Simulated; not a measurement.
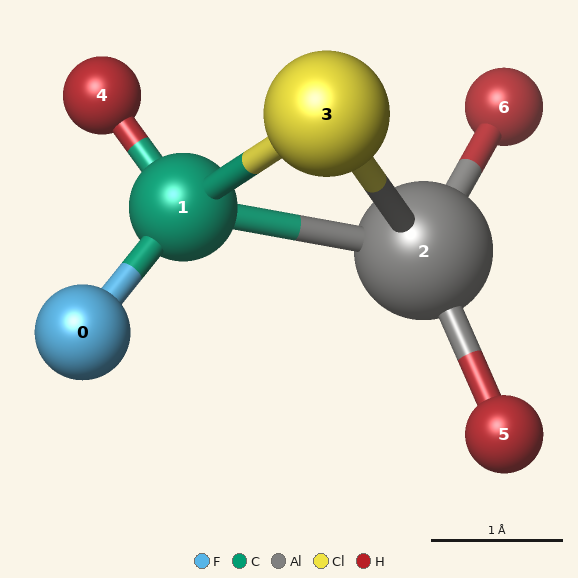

The structure as it stands in the input. Atoms are numbered from 0, in the order of the input.

Input:

```yaml
crystal:
  periodic: [false, false, false]
  atoms:
    - {symbol: F, position_ang: [-1.330488, -1.484980, 0.283245]}
    - {symbol: C, position_ang: [-0.340354, -0.819325, -0.331273]}
    - {symbol: Al, position_ang: [0.674926, 0.643596, 0.540986]}
    - {symbol: Cl, position_ang: [-1.081535, 0.773624, -1.110115]}
    - {symbol: H, position_ang: [-0.032823, -1.377113, -1.216934]}
    - {symbol: H, position_ang: [0.128434, 1.154342, 1.929417]}
    - {symbol: H, position_ang: [2.043040, 1.041756, -0.140926]}
basis:
  gaussian: {orbitals: def2-SVP}
magnetization: {spin_polarized: true, initial_magnetization: 0}
hamiltonian: {xc: {name: revPBE}}
md: {timestep: 0.5 fs, n_steps: 50, ensemble: nve, temperature: 700, initial_velocities: maxwell_boltzmann, seed: 403}
```

It was started with:

```sh
dft run in.yaml --threads 2 --pin off --events-out ev --progress --plain --max-ram 4352MiB
```

Result (its end):

```
mean field -22907.51877129 eV, -841.8357875712 hartree, gradient 1.3e-5 eV, S^2 0.000000; 1 other end points of the search recorded, 0 dependent functions left out
the calculation of the forces begins
reference -22907.51881526 eV, -841.8357891868 hartree; 24, 24 occupied and 55, 55 virtual orbitals, 868 factors
md step    50: t =    25.00 fs  T =   486.4 K  F+E_penalty+E_count = -22907.51877129 eV  E_kin = 0.314336 eV  conserved = -22907.20443519 eV  (29 SCF iters)
Total energy: -22907.51881526 eV, -841.8357891868 hartree
Atom 0 at    -1.367438    -1.514507     0.256787 Å, force     0.673478    -0.381319    -0.056080 eV/Å
Atom 1 at    -0.251651    -0.966490    -0.288139 Å, force    -1.472951     0.603573     1.293808 eV/Å
Atom 2 at     0.623629     0.679707     0.494790 Å, force     0.475306     0.231999     0.429370 eV/Å
Atom 3 at    -1.056399     0.812867    -1.070300 Å, force    -0.109790     0.214418    -0.633172 eV/Å
Atom 4 at     0.008424    -1.498232    -1.201865 Å, force     0.213419    -0.378176    -0.711306 eV/Å
Atom 5 at     0.248834     1.487957     1.867678 Å, force     0.009943    -0.453550    -0.352763 eV/Å
Atom 6 at     2.009925     0.792620    -0.273263 Å, force     0.210595     0.163055     0.030143 eV/Å
Dipole moment:     0.005306    -0.284656    -0.111997 e Å
```

Self-consistency was reached.

Time and hardware: the run behind this (7 atoms in its input) needed 97 s of wall time on 2 threads of Arm Neoverse V1. The host was shared with other jobs. The program was a development build.
